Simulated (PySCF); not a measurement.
**AlCl (charge +1): geometry relaxation**

System: AlCl, charge +1, multiplicity 2, SMILES [Al]=[Cl+].
Method: PBE0-D3(BJ)/def2-SVP geometry optimisation, gas phase (PySCF 2.14.0).

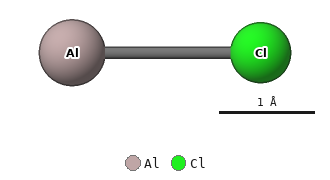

**Figure 1.** The structure as given in the input (ball-and-stick view, seen at an oblique angle). Sticks mark near contacts. Bond lengths as drawn: Al–Cl 1.98 Å.

The input:
```
{"job": {"xc": "PBE0", "basis": "def2-SVP", "d3": "d3bj", "grid": 1, "kind": "geom"}, "charge": 1, "multiplicity": 2}
Al     0.522732     1.136648     0.017194
Cl    -0.748863     2.417950     0.839996
```

The first line tells a small driver script what to run in PySCF; the rest is the geometry in Å.

Command:
```bash
OMP_NUM_THREADS=1 python <driver script> task.json out
```

The program's output:
```
step   0  E = -701.85654403  max force = 0.015580
step   1  E = -701.85770384  max force = 0.000343
step   2  E = -701.85770303  max force = 0.000480
step   3  E = -701.85770307  max force = 0.000444
optimisation converged
```

Trajectory as extended XYZ (Å, eV, eV/Å), 4 frames, from step=0 to step=3:
```
2
Properties=species:S:1:pos:R:3:forces:R:3 step=0 energy=-19098.48935
Al    0.5227    1.1366    0.0172    0.7957  -0.8011  -0.4984
Cl   -0.7489    2.4179    0.8400   -0.7957   0.8011   0.4984
2
Properties=species:S:1:pos:R:3:forces:R:3 step=1 energy=-19098.52091
Al    0.5439    1.1157    0.0172    0.0037  -0.0030   0.0176
Cl   -0.7701    2.4385    0.8400   -0.0037   0.0030  -0.0176
2
Properties=species:S:1:pos:R:3:forces:R:3 step=2 energy=-19098.52089
Al    0.5485    1.1116    0.0311   -0.0042   0.0050   0.0247
Cl   -0.7748    2.4426    0.8261    0.0042  -0.0050  -0.0247
2
Properties=species:S:1:pos:R:3:forces:R:3 step=3 energy=-19098.52089
Al    0.5487    1.1115    0.0319   -0.0014   0.0022   0.0228
Cl   -0.7750    2.4428    0.8253    0.0014  -0.0022  -0.0228
```

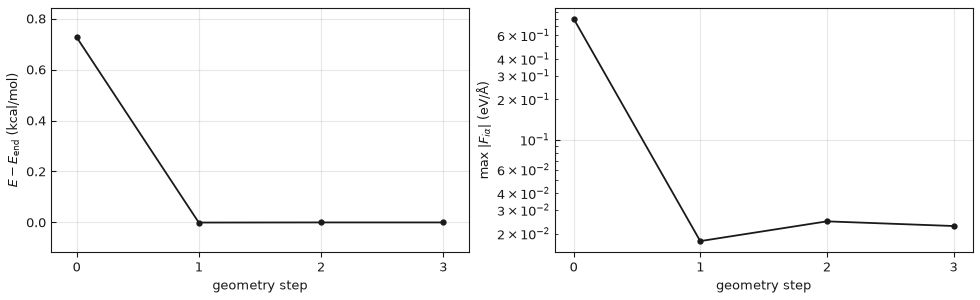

**Figure 2.** Progress of the relaxation, step by step (steps are counted from 0).

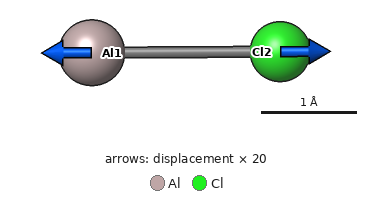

**Figure 3.** The starting structure with the displacements as blue arrows, magnified 20 times (ball-and-stick view, seen at a tilt). The two geometries are laid on each other by the best rigid fit. Over 3 geometry steps the energy falls by 0.73 kcal/mol. Largest force component: 0.8 eV/Å at the start, 0.023 eV/Å at the end. The largest moves after the best rigid fit, 0.027 Å, are those of Al1 and Cl2. By element the largest moves are Cl 0.027 Å, Al 0.027 Å. Distances before and after: Al1–Cl2 1.984 → 2.038 Å. (Atoms are counted from 1 in the order of the input.)

Summary:

| quantity | value |
| --- | --- |
| outcome | converged |
| total energy | −701.857703 hartree |
| ⟨S²⟩ | 0.752 |
| point group | Cinfv |
| hardware | 1 CPU thread, shared host |
| wall time | 3 s |
| peak memory | 0.47 GiB |
